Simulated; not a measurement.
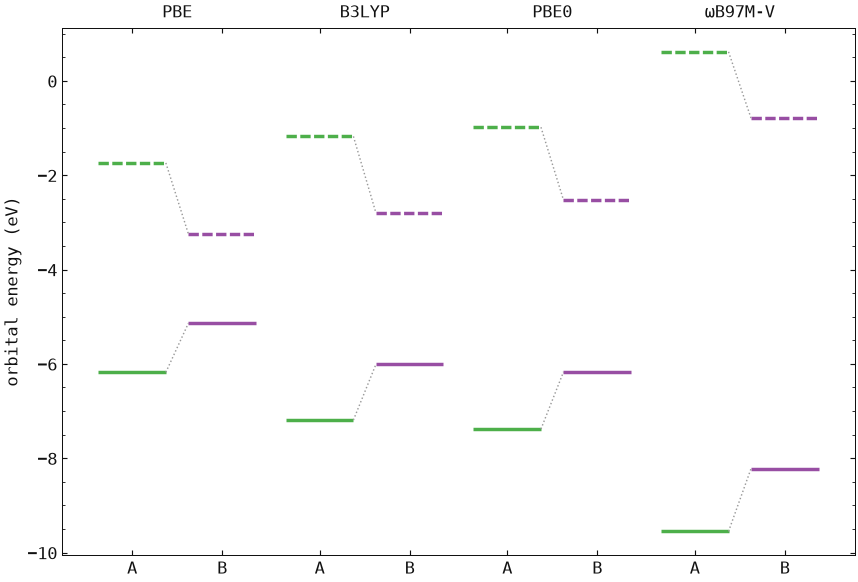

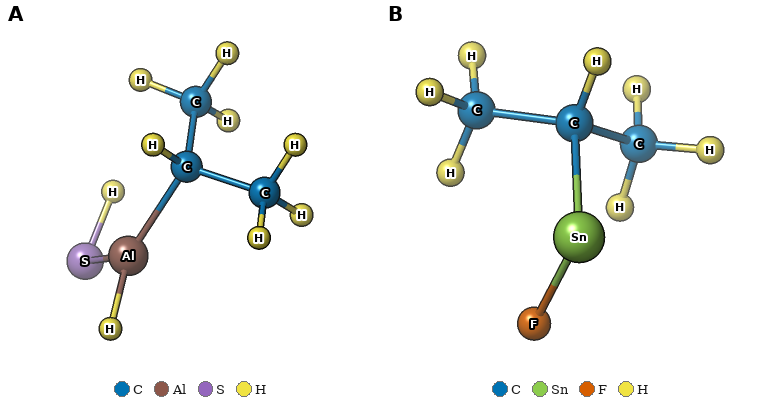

One change: A, C₃H₉AlS (SMILES C[CH](C)[AlH][SH]), becomes B, C₃H₇FSn (SMILES C[CH](C)[Sn][F]). AlH₂S (bound through Al) on C is replaced by SnF (bound through Sn). HOMO (solid) and LUMO (dashed) computed in def2-TZVPP at PBE0-D4/def2-TZVP geometries, both minima by their frequencies, gas phase. Empty levels above zero depend strongly on the basis.

Question: What does the change do to HOMO and LUMO?

Answer: PBE: the HOMO rises by 1.04 eV, the LUMO falls by 1.50 eV, and the separation goes from 4.44 to 1.90 eV. B3LYP: the HOMO rises by 1.18 eV, the LUMO falls by 1.62 eV, and the separation goes from 6.01 to 3.21 eV. PBE0: the HOMO rises by 1.21 eV, the LUMO falls by 1.54 eV, and the separation goes from 6.40 to 3.65 eV. ωB97M-V: the HOMO rises by 1.33 eV, the LUMO falls by 1.41 eV, and the separation goes from 10.17 to 7.43 eV.

Question: Do the functionals agree on the effect?

Answer: They agree on the direction for both levels; the HOMO shift lies between 1.04 and 1.33 eV and the LUMO shift between −1.62 and −1.41 eV, while the separations themselves differ by up to 5.7 eV between functionals.

Caveats: core potentials past krypton; spin-orbit coupling is left out, and with Sn it can shift these values; one conformer of each flexible molecule.
